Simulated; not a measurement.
**GaN (P6_3mc): the host for defect calculations**

Aim: the runs on the perfect crystal GaN (P6_3mc) that a defect calculation needs first.

Program: an electronic-structure code. Level of theory: plane-wave PAW DFT, r2SCAN; relaxation of the defect-free supercell from random displacements, a test of the host's stability. Results are calculated unless marked as measured.

### 1. The structure

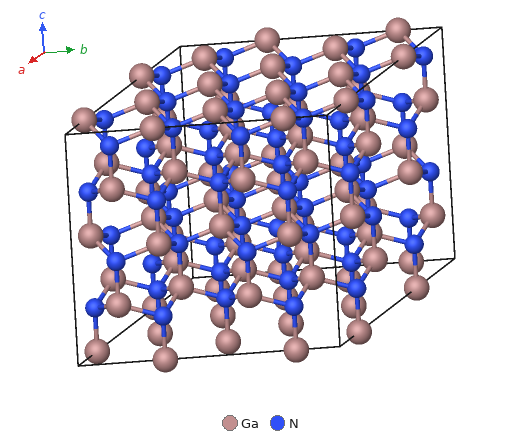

Start, viewed slightly off an axis; gallium pink, nitrogen blue. Some periodic images of atoms are drawn too.

The cell holds 96 atoms: 48 Ga and 48 N. Its edges and angles: a = 11.027 Å, b = 11.027 Å, c = 10.367 Å, α = 90.0°, β = 90.0°, γ = 120.0°.

### 2. Defect free supercell relaxed from displaced atoms

The input displaces the atoms at random before the relaxation, so that it can leave a symmetric saddle if there is one.

File pristine.rattled/input.yaml:

```yaml
crystal:
  lattice:
    - [9.5496490502, 5.5134923343, 0.0]
    - [-9.5496489502, 5.5134925076, 0.0]
    - [0.0, 0.0, 10.3670990473]
  atoms:
    - { symbol: Ga, position: [0.0, 0.1666666666, 0.2498141486] }
    - { symbol: Ga, position: [0.1666666666, 0.0, 0.2498141486] }
    - { symbol: Ga, position: [0.3333333334, 0.3333333333, 0.2498141486] }
    - { symbol: Ga, position: [0.0, 0.3333333334, 0.4998141486] }
    - { symbol: Ga, position: [0.1666666666, 0.1666666667, 0.4998141486] }
    - { symbol: Ga, position: [0.3333333334, 0.0, 0.4998141486] }
    - { symbol: "N", position: [0.0, 0.3333333334, 0.1881858514] }
    - { symbol: "N", position: [0.1666666666, 0.1666666667, 0.1881858514] }
    - { symbol: "N", position: [0.3333333334, 0.0, 0.1881858514] }
    - { symbol: "N", position: [0.0, 0.1666666666, 0.4381858514] }
    - { symbol: "N", position: [0.1666666666, 0.0, 0.4381858514] }
    - { symbol: "N", position: [0.3333333334, 0.3333333333, 0.4381858514] }
    - { symbol: Ga, position: [0.0, 0.1666666666, 0.7498141486] }
    - { symbol: Ga, position: [0.1666666666, 0.0, 0.7498141486] }
    - { symbol: Ga, position: [0.3333333334, 0.3333333333, 0.7498141486] }
    - { symbol: Ga, position: [0.0, 0.3333333334, 0.9998141486] }
    - { symbol: Ga, position: [0.1666666666, 0.1666666667, 0.9998141486] }
    - { symbol: Ga, position: [0.3333333334, 0.0, 0.9998141486] }
    - { symbol: "N", position: [0.0, 0.3333333334, 0.6881858514] }
    - { symbol: "N", position: [0.1666666666, 0.1666666667, 0.6881858514] }
    - { symbol: "N", position: [0.3333333334, 0.0, 0.6881858514] }
    - { symbol: "N", position: [0.0, 0.1666666666, 0.9381858514] }
    - { symbol: "N", position: [0.1666666666, 0.0, 0.9381858514] }
    - { symbol: "N", position: [0.3333333334, 0.3333333333, 0.9381858514] }
    - { symbol: Ga, position: [0.0, 0.6666666666, 0.2498141486] }
    - { symbol: Ga, position: [0.1666666666, 0.5, 0.2498141486] }
    - { symbol: Ga, position: [0.3333333334, 0.8333333333, 0.2498141486] }
    - { symbol: Ga, position: [0.0, 0.8333333333, 0.4998141486] }
    - { symbol: Ga, position: [0.1666666666, 0.6666666667, 0.4998141486] }
    - { symbol: Ga, position: [0.3333333334, 0.5, 0.4998141486] }
    - { symbol: "N", position: [0.0, 0.8333333333, 0.1881858514] }
    - { symbol: "N", position: [0.1666666666, 0.6666666667, 0.1881858514] }
    - { symbol: "N", position: [0.3333333334, 0.5, 0.1881858514] }
    - { symbol: "N", position: [0.0, 0.6666666666, 0.4381858514] }
    - { symbol: "N", position: [0.1666666666, 0.5, 0.4381858514] }
    - { symbol: "N", position: [0.3333333334, 0.8333333333, 0.4381858514] }
    - { symbol: Ga, position: [0.0, 0.6666666666, 0.7498141486] }
    - { symbol: Ga, position: [0.1666666666, 0.5, 0.7498141486] }
    - { symbol: Ga, position: [0.3333333334, 0.8333333333, 0.7498141486] }
    - { symbol: Ga, position: [0.0, 0.8333333333, 0.9998141486] }
    - { symbol: Ga, position: [0.1666666666, 0.6666666667, 0.9998141486] }
    - { symbol: Ga, position: [0.3333333334, 0.5, 0.9998141486] }
    - { symbol: "N", position: [0.0, 0.8333333333, 0.6881858514] }
    - { symbol: "N", position: [0.1666666666, 0.6666666667, 0.6881858514] }
    - { symbol: "N", position: [0.3333333334, 0.5, 0.6881858514] }
    - { symbol: "N", position: [0.0, 0.6666666666, 0.9381858514] }
    - { symbol: "N", position: [0.1666666666, 0.5, 0.9381858514] }
    - { symbol: "N", position: [0.3333333334, 0.8333333333, 0.9381858514] }
    - { symbol: Ga, position: [0.5, 0.1666666666, 0.2498141486] }
    - { symbol: Ga, position: [0.6666666666, 0.0, 0.2498141486] }
    - { symbol: Ga, position: [0.8333333333, 0.3333333333, 0.2498141486] }
    - { symbol: Ga, position: [0.5, 0.3333333334, 0.4998141486] }
    - { symbol: Ga, position: [0.6666666666, 0.1666666667, 0.4998141486] }
    - { symbol: Ga, position: [0.8333333333, 0.0, 0.4998141486] }
    - { symbol: "N", position: [0.5, 0.3333333334, 0.1881858514] }
    - { symbol: "N", position: [0.6666666666, 0.1666666667, 0.1881858514] }
    - { symbol: "N", position: [0.8333333333, 0.0, 0.1881858514] }
    - { symbol: "N", position: [0.5, 0.1666666666, 0.4381858514] }
    - { symbol: "N", position: [0.6666666666, 0.0, 0.4381858514] }
    - { symbol: "N", position: [0.8333333333, 0.3333333333, 0.4381858514] }
    - { symbol: Ga, position: [0.5, 0.1666666666, 0.7498141486] }
    - { symbol: Ga, position: [0.6666666666, 0.0, 0.7498141486] }
    - { symbol: Ga, position: [0.8333333333, 0.3333333333, 0.7498141486] }
    - { symbol: Ga, position: [0.5, 0.3333333334, 0.9998141486] }
    - { symbol: Ga, position: [0.6666666666, 0.1666666667, 0.9998141486] }
    - { symbol: Ga, position: [0.8333333333, 0.0, 0.9998141486] }
    - { symbol: "N", position: [0.5, 0.3333333334, 0.6881858514] }
    - { symbol: "N", position: [0.6666666666, 0.1666666667, 0.6881858514] }
    - { symbol: "N", position: [0.8333333333, 0.0, 0.6881858514] }
    - { symbol: "N", position: [0.5, 0.1666666666, 0.9381858514] }
    - { symbol: "N", position: [0.6666666666, 0.0, 0.9381858514] }
    - { symbol: "N", position: [0.8333333333, 0.3333333333, 0.9381858514] }
    - { symbol: Ga, position: [0.5, 0.6666666666, 0.2498141486] }
    - { symbol: Ga, position: [0.6666666666, 0.5, 0.2498141486] }
    - { symbol: Ga, position: [0.8333333333, 0.8333333333, 0.2498141486] }
    - { symbol: Ga, position: [0.5, 0.8333333333, 0.4998141486] }
    - { symbol: Ga, position: [0.6666666666, 0.6666666667, 0.4998141486] }
    - { symbol: Ga, position: [0.8333333333, 0.5, 0.4998141486] }
    - { symbol: "N", position: [0.5, 0.8333333333, 0.1881858514] }
    - { symbol: "N", position: [0.6666666666, 0.6666666667, 0.1881858514] }
    - { symbol: "N", position: [0.8333333333, 0.5, 0.1881858514] }
    - { symbol: "N", position: [0.5, 0.6666666666, 0.4381858514] }
    - { symbol: "N", position: [0.6666666666, 0.5, 0.4381858514] }
    - { symbol: "N", position: [0.8333333333, 0.8333333333, 0.4381858514] }
    - { symbol: Ga, position: [0.5, 0.6666666666, 0.7498141486] }
    - { symbol: Ga, position: [0.6666666666, 0.5, 0.7498141486] }
    - { symbol: Ga, position: [0.8333333333, 0.8333333333, 0.7498141486] }
    - { symbol: Ga, position: [0.5, 0.8333333333, 0.9998141486] }
    - { symbol: Ga, position: [0.6666666666, 0.6666666667, 0.9998141486] }
    - { symbol: Ga, position: [0.8333333333, 0.5, 0.9998141486] }
    - { symbol: "N", position: [0.5, 0.8333333333, 0.6881858514] }
    - { symbol: "N", position: [0.6666666666, 0.6666666667, 0.6881858514] }
    - { symbol: "N", position: [0.8333333333, 0.5, 0.6881858514] }
    - { symbol: "N", position: [0.5, 0.6666666666, 0.9381858514] }
    - { symbol: "N", position: [0.6666666666, 0.5, 0.9381858514] }
    - { symbol: "N", position: [0.8333333333, 0.8333333333, 0.9381858514] }
basis:
  ecutwfc: 500
  xc_grid: 2
hamiltonian:
  xc: r2scan
kpoints:
  mp_grid: { grid: [1, 1, 1] }
scf:
  occupations: { method: fermi_dirac, width: 0.01 }
  max_iter: 80
output:
  forces: true
relax:
  f_tol: 0.01
  max_steps: 120
  random_displacement: { amplitude: 0.08, seed: 5527 }
checkpoint:
  write: "../pristine.rattled.run"
  compress: false
  write_wavefunctions: false
  write_every: 100000
```

The run is started by

```sh
$ dft run input.yaml --threads 4 --pin off --max-ram 7536MiB --backend cpu --events-out ev --progress --plain --runs-dir out
```

Numbers of over 12 decimals in the logs are rounded to 6 here.

Log:

```text
[... repeated set-up lines and file paths are left out, and long positions are rounded to six places ...]
Engine: dft, aarch64-unknown-linux-gnu
Pseudopotentials: kind: paw
Pseudopotential: Ga, paw, valence charge 13, recommended cutoff 500 eV (meta_gga), Ga.paw
Pseudopotential: N, paw, valence charge 5, recommended cutoff 500 eV (meta_gga), N.paw
Functional definition: r2SCAN
  parameter k0 = 0.174
  parameter k1 = 0.065
  parameter a1 = 4.9479
  exchange = r2scan_x(k0 = k0, k1 = k1, a1 = a1)
  correlation = r2scan_c
Crystal: 96 atoms, lattice volume = 1091.695 Å³
Basis set: ecut = 500 eV, 27727 PW (Γ), exchange–correlation on 162×162×160 points (8 copies of the dense FFT grid, shifted against one another)
Bands: 528, of which v1, the nominal top of the filled ones, is band 432 counted from 1 (431 counted from 0)
Symmetry: 1 space group operations
k-points: 1
Non-local potential: Ga, projectors of the file, l = 0: 2, l = 1: 2, l = 2: 3, l = 3: 1
Non-local potential: N, projectors of the file, l = 0: 2, l = 1: 2, l = 2: 1
PAW form: soft (Blöchl's): semilocal exchange-correlation on the pseudo side does not see the compensation charge
PAW frozen core: Ga, regenerated for the run's functional (the file was generated under x = pbe(κ = 0.804, μ = 0.219515), c = pbe(β = 0.066725))
PAW frozen core: N, regenerated for the run's functional (the file was generated under x = pbe(κ = 0.804, μ = 0.219515), c = pbe(β = 0.066725))
PAW one-centre angular grid: Ga, 590 points (default); XC on 160 Gauss nodes
PAW one-centre angular grid: N, 302 points (default); XC on 160 Gauss nodes
Initial density: superposition of atomic densities (neutral atoms: chi_scale 0, normalization atom), corrected by the library's trained network
Initial wavefunctions: pseudopotential atomic-orbital guess
Functional: x = r2scan, c = r2scan; τ floored in thin density (d = 2e-4 eV/Å³)
SCF iter   1: F=—  HF=-200458.193338 eV  |F-HF|=—  |Δ(HF+E_count)|=         —  Δρ=1.29e-2  dr2=7.26e-1  dr2_τ=4.81e0  ethr=1.77e-3  ⟨swp⟩=6.0  Hψ=1802  notcnv=0  defer=43
preconditioner: auto → Resta (q_TF=auto, 2.624 Å⁻¹)  ε∞=4.5  [insulator: Δε(μ)=2.161 eV  Ē_g=17.592 eV  σ=0.010 eV  W_gap=1.00  n_scr=326 (ndim 8)  ℏωp=33.0 eV  f_vac=0.008  D(μ)=0.00/eV (n_scr^D=0)  ε∞_Penn≈4.5]
SCF iter   2: F=—  HF=-200459.734631 eV  |F-HF|=—  |Δ(HF+E_count)|=    1.54e0  Δρ=6.07e-3  dr2=2.48e-1  dr2_τ=6.82e-3  ethr=8.41e-5  ⟨swp⟩=3.0  Hψ=1058  notcnv=0  defer=87
SCF iter   3: F=—  HF=-200459.720405 eV  |F-HF|=—  |Δ(HF+E_count)|=   1.42e-2  Δρ=3.79e-3  dr2=6.84e-2  dr2_τ=2.34e-3  ethr=2.87e-5  ⟨swp⟩=5.0  Hψ=883  notcnv=0  defer=59
automatic band count: iteration 3 solves 500 bands in place of 528: the levels show a gap, and the empty bands left out lie too high to hold charge; the band table lists the bands solved (type scf.n_extra_bands for more)
SCF iter   4: F=—  HF=-200459.720623 eV  |F-HF|=—  |Δ(HF+E_count)|=   2.18e-4  Δρ=3.19e-4  dr2=7.52e-4  dr2_τ=3.03e-4  ethr=7.91e-6  ⟨swp⟩=5.0  Hψ=884  notcnv=0  defer=59
SCF iter   5: F=—  HF=-200459.722040 eV  |F-HF|=—  |Δ(HF+E_count)|=   1.42e-3  Δρ=1.58e-4  dr2=1.46e-4  dr2_τ=1.90e-5  ethr=8.70e-8  ⟨swp⟩=2.0  Hψ=929  notcnv=0  defer=59
SCF iter   6: F=—  HF=-200459.722170 eV  |F-HF|=—  |Δ(HF+E_count)|=   1.29e-4  Δρ=6.49e-5  dr2=5.05e-5  dr2_τ=6.65e-6  ethr=1.69e-8  ⟨swp⟩=2.0  Hψ=873  notcnv=0  defer=59
SCF iter   7: F=—  HF=-200459.722161 eV  |F-HF|=—  |Δ(HF+E_count)|=   8.99e-6  Δρ=1.57e-5  dr2=2.55e-6  dr2_τ=2.00e-7  ethr=5.85e-9  ⟨swp⟩=2.0  Hψ=871  notcnv=0  defer=59
SCF iter   8: F=-200459.722161 eV  HF=-200459.722162 eV  |F-HF|=6.50e-7  |Δ(HF+E_count)|=   9.59e-7  Δρ=9.22e-6  dr2=9.08e-7  dr2_τ=5.52e-8  ethr=2.89e-10  ⟨swp⟩=4.0  Hψ=1563  notcnv=0
SCF 1 converged in 8 iterations: F = -200459.722161 eV  dr2 = 9.08e-7
  greatest PAW one-centre occupation: 0.995 electrons in one spin orbital (limit 2), on the Ga atom at site 3 (counted from 0), in its partial waves of l = 2
relax step   1: F+E_penalty+E_count = -200459.72216100 eV  Δ(F+E_penalty+E_count) = +0.000e0 eV  max|allowed force component| = 3.310e0 eV/Å  Δτ_max = 0.0000 Å  (8 SCF iters, dr2 threshold 2.50e-6 eV, accepted)
[...]
relax step   2: F+E_penalty+E_count = -200464.08277567 eV  Δ(F+E_penalty+E_count) = -4.361e0 eV  max|allowed force component| = 1.544e0 eV/Å  Δτ_max = 0.0833 Å  (7 SCF iters, dr2 threshold 1.00e-4 eV, accepted)
relax step   3: F+E_penalty+E_count = -200465.77944738 eV  Δ(F+E_penalty+E_count) = -1.697e0 eV  max|allowed force component| = 1.893e-2 eV/Å  Δτ_max = 0.0733 Å  (6 SCF iters, dr2 threshold 1.00e-4 eV, accepted)
relax step   4: F+E_penalty+E_count = -200465.77947552 eV  Δ(F+E_penalty+E_count) = -2.814e-5 eV  max|allowed force component| = 1.869e-2 eV/Å  Δτ_max = 0.0000 Å  (5 SCF iters, accepted)
[...]
relax step   5: F+E_penalty+E_count = -200465.77970827 eV  Δ(F+E_penalty+E_count) = -2.327e-4 eV  max|allowed force component| = 3.012e-4 eV/Å  Δτ_max = 0.0016 Å  (5 SCF iters, accepted)
iter 1 solved again at ethr=8.71e-12 eV; its pass at ethr=3.10e-3 eV (dr2=7.52e-8 eV) is discarded
SCF iter   1: F=—  HF=-200465.779708 eV  |F-HF|=—  |Δ(HF+E_count)|=         —  Δρ=2.75e-6  dr2=7.52e-8  dr2_τ=3.03e-9  ethr=8.71e-12  ⟨swp⟩=1.0  Hψ=1630  notcnv=0  defer=92
[...]
E_smearing   = -0.000000  (= −TS)
  E_closure    = -0.000000  (closes the sum)
  Σ components = -200465.779708   (vs F -200465.779708, Δ=0.00e0)
--- Forces (eV/Å), atoms counted from 1 ---
  atom   1  Ga    -0.00008622     0.00032501     0.00011318
  atom   2  Ga    -0.00007890     0.00012923     0.00006837
  atom   3  Ga    -0.00005858     0.00011594     0.00002211
  atom   4  Ga     0.00006324    -0.00007578     0.00007230
  atom   5  Ga    -0.00015046     0.00006946    -0.00000600
  atom   6  Ga     0.00003321     0.00032097     0.00014006
  atom   7  N     -0.00004844     0.00021838    -0.00003675
  atom   8  N     -0.00001005     0.00043649    -0.00001023
  atom   9  N     -0.00004172     0.00017243     0.00004334
  atom  10  N      0.00003341     0.00023863    -0.00023969
  atom  11  N     -0.00002723     0.00006210    -0.00025121
  atom  12  N     -0.00003739     0.00007818    -0.00018197
  atom  13  Ga     0.00003312    -0.00004984    -0.00009950
  atom  14  Ga     0.00006925     0.00016142    -0.00025434
  atom  15  Ga    -0.00004596     0.00016902     0.00007002
  atom  16  Ga    -0.00000335     0.00014368     0.00003089
  atom  17  Ga    -0.00005519     0.00015365    -0.00003563
  atom  18  Ga    -0.00006287     0.00013238     0.00001894
  atom  19  N     -0.00013058     0.00017534    -0.00005045
  atom  20  N      0.00015368     0.00009494    -0.00000266
  atom  21  N      0.00001215     0.00036360    -0.00015599
  atom  22  N      0.00009530     0.00016434     0.00004043
  atom  23  N     -0.00012281     0.00035217    -0.00022266
  atom  24  N      0.00002476    -0.00001932    -0.00006829
[...]
atom  89  Ga     0.00001716     0.00003541     0.00015460
  atom  90  Ga    -0.00015473     0.00023862     0.00007943
  atom  91  N     -0.00003398     0.00027119    -0.00005774
  atom  92  N     -0.00000614     0.00001637     0.00000425
  atom  93  N     -0.00013116     0.00025130    -0.00004070
  atom  94  N     -0.00015679     0.00009110     0.00004098
  atom  95  N     -0.00019476     0.00021066     0.00017474
  atom  96  N     -0.00002004     0.00000786     0.00013291
  max |Σ_I F_I| component: 1.41e-2 eV/Å
--- Relaxed structure (5 steps of the walk, 5 accepted, 0 SCFs on fresh bases) ---
  F+E_penalty+E_count = -200465.77970827 eV   max|allowed force component| = 3.012e-4 eV/Å
  atoms:
    - { symbol: Ga, position: [0.000572, 0.167362, 0.249310] }
    - { symbol: Ga, position: [0.167238, 0.000695, 0.249308] }
    - { symbol: Ga, position: [0.333906, 0.334030, 0.249310] }
    - { symbol: Ga, position: [0.000576, 0.334035, 0.499307] }
    - { symbol: Ga, position: [0.167241, 0.167366, 0.499310] }
    - { symbol: Ga, position: [0.333905, 0.000698, 0.499309] }
    - { symbol: N, position: [0.000574, 0.334030, 0.187760] }
    - { symbol: N, position: [0.167239, 0.167363, 0.187762] }
    - { symbol: N, position: [0.333906, 0.000697, 0.187759] }
    - { symbol: N, position: [0.000574, 0.167366, 0.437763] }
    - { symbol: N, position: [0.167241, 0.000701, 0.437762] }
    - { symbol: N, position: [0.333909, 0.334035, 0.437763] }
    - { symbol: Ga, position: [0.000573, 0.167366, 0.749309] }
    - { symbol: Ga, position: [0.167236, 0.000697, 0.749313] }
    - { symbol: Ga, position: [0.333906, 0.334031, 0.749308] }
    - { symbol: Ga, position: [0.000573, 0.334030, 0.999308] }
    - { symbol: Ga, position: [0.167239, 0.167363, 0.999310] }
    - { symbol: Ga, position: [0.333905, 0.000694, 0.999307] }
    - { symbol: N, position: [0.000574, 0.334032, 0.687760] }
    - { symbol: N, position: [0.167240, 0.167366, 0.687762] }
    - { symbol: N, position: [0.333902, 0.000696, 0.687762] }
    - { symbol: N, position: [0.000574, 0.167365, 0.937761] }
    - { symbol: N, position: [0.167238, 0.000696, 0.937764] }
    - { symbol: N, position: [0.333907, 0.334032, 0.937761] }
    - { symbol: Ga, position: [0.000574, 0.667362, 0.249307] }
    - { symbol: Ga, position: [0.167241, 0.500696, 0.249306] }
    - { symbol: Ga, position: [0.333905, 0.834030, 0.249307] }
    - { symbol: Ga, position: [0.000574, 0.834033, 0.499309] }
    - { symbol: Ga, position: [0.167241, 0.667365, 0.499306] }
    - { symbol: Ga, position: [0.333908, 0.500701, 0.499310] }
    - { symbol: N, position: [0.000572, 0.834030, 0.187760] }
    - { symbol: N, position: [0.167241, 0.667363, 0.187759] }
    - { symbol: N, position: [0.333910, 0.500699, 0.187761] }
    - { symbol: N, position: [0.000575, 0.667367, 0.437760] }
    - { symbol: N, position: [0.167243, 0.500701, 0.437759] }
    - { symbol: N, position: [0.333908, 0.834035, 0.437760] }
    - { symbol: Ga, position: [0.000571, 0.667362, 0.749307] }
    - { symbol: Ga, position: [0.167239, 0.500697, 0.749310] }
    - { symbol: Ga, position: [0.333902, 0.834028, 0.749307] }
    - { symbol: Ga, position: [0.000571, 0.834028, 0.999308] }
    - { symbol: Ga, position: [0.167239, 0.667362, 0.999308] }
    - { symbol: Ga, position: [0.333908, 0.500697, 0.999309] }
    - { symbol: N, position: [0.000572, 0.834031, 0.687762] }
    - { symbol: N, position: [0.167237, 0.667363, 0.687759] }
    - { symbol: N, position: [0.333907, 0.500699, 0.687762] }
    - { symbol: N, position: [0.000574, 0.667363, 0.937760] }
    - { symbol: N, position: [0.167242, 0.500697, 0.937762] }
    - { symbol: N, position: [0.333905, 0.834028, 0.937759] }
[...]
- { symbol: Ga, position: [0.667242, 0.667367, 0.499309] }
    - { symbol: Ga, position: [0.833908, 0.500699, 0.499307] }
[...]
- { symbol: N, position: [0.667243, 0.500702, 0.437759] }
    - { symbol: N, position: [0.833908, 0.834034, 0.437761] }
    - { symbol: Ga, position: [0.500574, 0.667364, 0.749308] }
    - { symbol: Ga, position: [0.667239, 0.500696, 0.749307] }
    - { symbol: Ga, position: [0.833905, 0.834031, 0.749309] }
    - { symbol: Ga, position: [0.500572, 0.834029, 0.999308] }
    - { symbol: Ga, position: [0.667241, 0.667364, 0.999307] }
    - { symbol: Ga, position: [0.833906, 0.500694, 0.999306] }
    - { symbol: N, position: [0.500571, 0.834031, 0.687761] }
    - { symbol: N, position: [0.667241, 0.667366, 0.687760] }
    - { symbol: N, position: [0.833906, 0.500696, 0.687759] }
    - { symbol: N, position: [0.500576, 0.667365, 0.937760] }
    - { symbol: N, position: [0.667241, 0.500696, 0.937759] }
    - { symbol: N, position: [0.833908, 0.834032, 0.937760] }
[key lines of the parts left out:]
SCF converged after 2 iterations
Free energy (F): -200465.779708 eV
Fermi energy:    10.671677 eV
```

Wall time 4.3 min (4 threads of Arm Neoverse N1, shared host); peak memory 2.4 GiB.

Step by step:

```tsv
step	energy less that of the first step (eV)	largest force component (eV/Å)
1	0.0000	3.3102
2	-4.3606	1.5438
3	-6.0573	0.0189
4	-6.0573	0.0187
5	-6.0575	0.0003
```

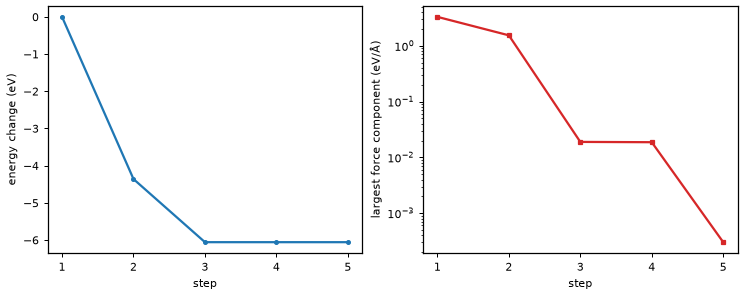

Energy and largest force along the relaxation.

The relaxation ends 63 meV an atom lower than the displaced start, with a largest force component of 3.0e-4 eV/Å.

### 3. Outcome

```
symmetric supercell less the displaced and relaxed one : 0.000 eV
```

The energy fell by 6.058 eV from the randomly displaced start; the atoms end within 0.005 Å of the sites as typed, once the mean shift is taken out. The displaced cell ends within 0.01 eV of the symmetric one, so no lower structure shows in this supercell. All at zero temperature.

[Logs are printed without paths, hosts, clocks, repeated set-up lines and the standing remarks that a program may print on its own settings, such as how far it seeks lower states.]

[Hosts, paths, dates, database ids (printed as entryN), source tags and the programs' standing remarks are cut or masked in the printed files.]

[Runs of the host that timed out are not shown.]

[For some hosts the program warned that the k-mesh of the response run may be too coarse for force constants and the static dielectric constant; such warnings are not always shown.]
